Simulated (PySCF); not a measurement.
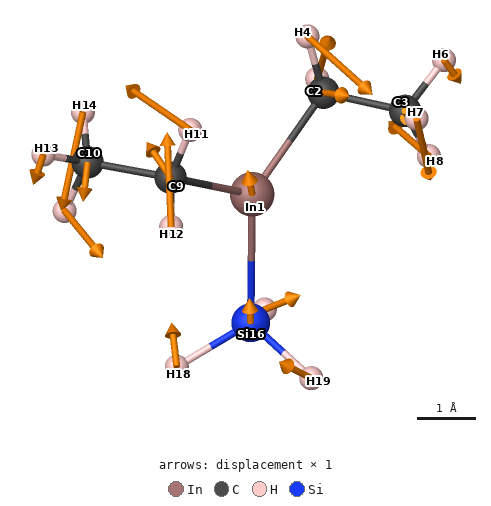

This is a relaxation of C4H13InSi. The starting structure is drawn; orange arrows show the displacements, at their true length. The two geometries are superimposed by the best rigid fit.

Style: ball-and-stick. Shown at a tilt.

The start comes from GFN2-xTB. Its atoms were then displaced at random by about 0.03 Å.

All numbers below come from PySCF 2.14.0, density-fitted response routines, PBE0-D3(BJ)/def2-SVP geometry optimisation, gas phase. 

Which element moves most?

Hydrogen: up to 1.93 Å, against 0.86 Å for carbon.

What happened in the run?

The largest move after the best rigid fit is that of an H atom, 1.93 Å. Largest moves by element: H 1.93 Å, C 0.86 Å, In 0.52 Å, Si 0.48 Å. Some distances before and after: C–In 2.404 → 2.187 Å, C–H 1.165 → 1.104 Å, C–H 1.054 → 1.104 Å, C–H 1.143 → 1.104 Å. Among the angles between lasting bonds that change: In–C–H 116.0° → 106.2°, C–In–C 114.3° → 122.8°, C–In–Si 126.4° → 118.3°. Among other motions, groups turn about C–In by about 80°, C–In by about 80°. Over 24 geometry steps the energy falls by 0.690 eV.

Run time: the PBE0-D3(BJ)/def2-SVP geometry optimisation behind this (19 atoms in its input) took 18 min of wall time on one thread of Intel Xeon at 2.5 GHz, with a peak memory of 0.66 GiB. The host was shared with other jobs, which can slow a run.
